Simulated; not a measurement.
# Pair distribution of amorphous Ge₈Sb₈N₃Te₂₀

Amorphous Ge₈Sb₈N₃Te₂₀ at 6.40 g/cm³. 78 atoms were held at 1600 K for 0.7 ps with the machine-learned potential MACE-MP-0b2 and cooled to 300 K within 2.7 ps, a quench that leaves the atoms little time to order. After that cell and atoms were relaxed with PBE+D3(BJ), which took the density from 5.53 to 6.40 g/cm³. g(r) compares the number of pairs at each distance with that of a uniform spread of atoms, here smoothed by 0.05 Å. Other pairs aren't drawn.

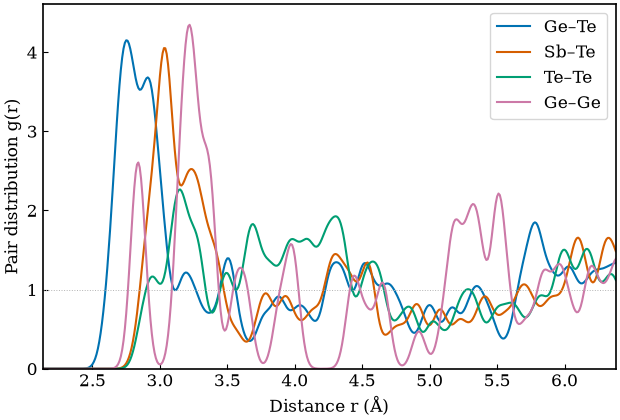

g(r) of Ge–Te peaks at 2.8 Å. Counted to 3.7 Å, a Ge atom has 4.3 Te neighbours on average, and 0.1 Å less or more makes that 4.2 or 4.5. Its N neighbours aren't counted here. g(r) of Sb–Te peaks at 3.0 Å. Counted to 3.6 Å, a Sb atom has 3.8 Te neighbours on average, and 0.1 Å less makes that 3.6. Its N neighbours aren't counted here. The curves end at 6.4 Å, half the width of the periodic box.

Values given without a source come from calculations.

Run time: 33 min on 4 threads of Arm Neoverse V2, shared host (cell relaxation, PBE+D3(BJ), Ge8Sb8Te20N3, 78 atoms, k-mesh 1×1×1, cutoff 420 eV).
